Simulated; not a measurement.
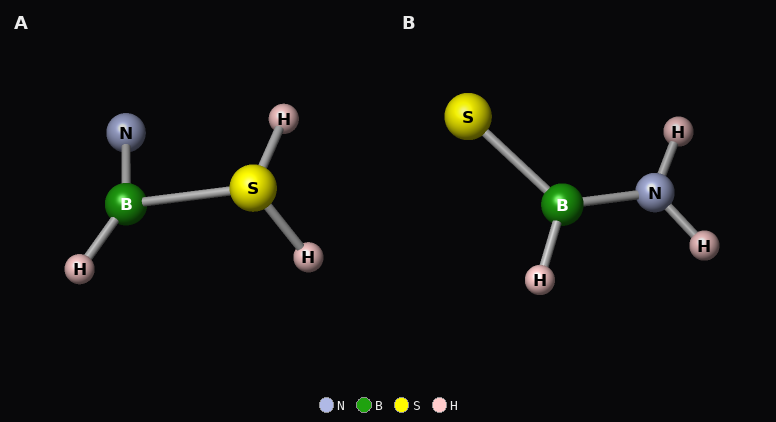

2 stationary structures of one formula. State: neutral, doublet. Geometries: PBE0-D4/def2-TZVP. Electronic energies: B3LYP-D4/def2-TZVPP, without zero-point energy. No frequency run is at hand to confirm each as a minimum.

Question: Which structure is the most stable?

Answer: B is lowest (Cs); A lies 78.9 kcal/mol above it (C1).

Give E(B) − E(A) in kcal/mol at these levels too: PBE-D4/def2-TZVPP; ωB97M-V/def2-TZVPP; B3LYP-D4/def2-TZVPP; r2SCAN-D4/def2-TZVPP; PBE0-D4/def2-TZVPP; UHF-CCSD(T) (frozen core)/def2-TZVPP; PBE0-D4/def2-TZVP.

```tsv
level	E(B) − E(A) (kcal/mol)
PBE-D4/def2-TZVPP	−76.6
ωB97M-V/def2-TZVPP	−79.7
B3LYP-D4/def2-TZVPP	−78.9
r2SCAN-D4/def2-TZVPP	−78.2
PBE0-D4/def2-TZVPP	−80.6
UHF-CCSD(T) (frozen core)/def2-TZVPP	−79.5
PBE0-D4/def2-TZVP	−80.3
```

The determinant isn't a pure spin state (⟨S²⟩ up to 0.88).

Time and hardware: 14 timed runs behind this (inputs of 6 atoms) took 1.9 to 45 s of wall time each (median 5.9 s), on 2 threads of Arm Neoverse V2. The hosts were shared, so the times are rough. The program was a development build.
